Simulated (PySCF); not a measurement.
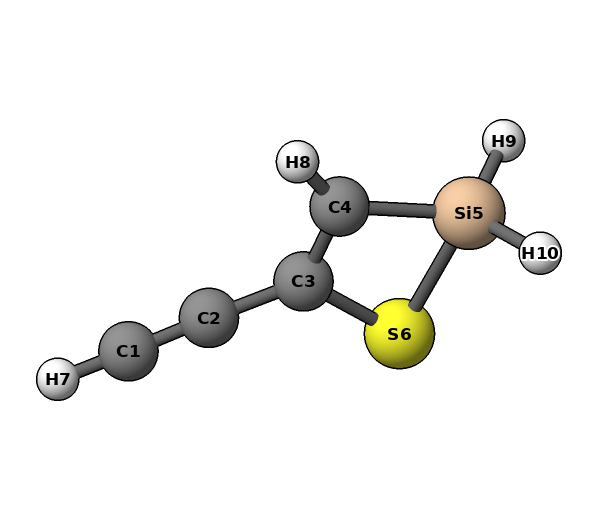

The questions are on Mulliken charges. The computed structure is the end point of a GFN2-xTB optimisation. No frequency run is at hand to confirm it as a minimum. Method: PBE0/pcSseg-1, gas phase (PySCF 2.14.0).

Q: Which atom carries the highest charge (most positive or least negative)?

A: Si5 (0.68 e).

Q: And the lowest?

A: C3 (−0.44 e).

Give the Mulliken charges atom by atom.

```csv
atom,value (e)
C1,−0.33
C2,0.51
C3,−0.44
C4,−0.27
Si5,0.68
S6,−0.18
H7,0.05
H8,0.08
H9,−0.05
H10,−0.05
```

Mulliken values depend strongly on the basis set and can even reverse the polarity of a bond. The geometry is semi-empirical. Around Si such bond lengths and angles can be off by a tenth of an ångström or more and by several degrees, and values that hang on the shape move with them.

Time and hardware: the PBE0/pcSseg-1 NMR shielding run behind this (10 atoms in its input) took 33 s on one thread of Arm Neoverse N1, with a peak memory of 0.67 GiB. The host was shared with other jobs, which can slow a run.
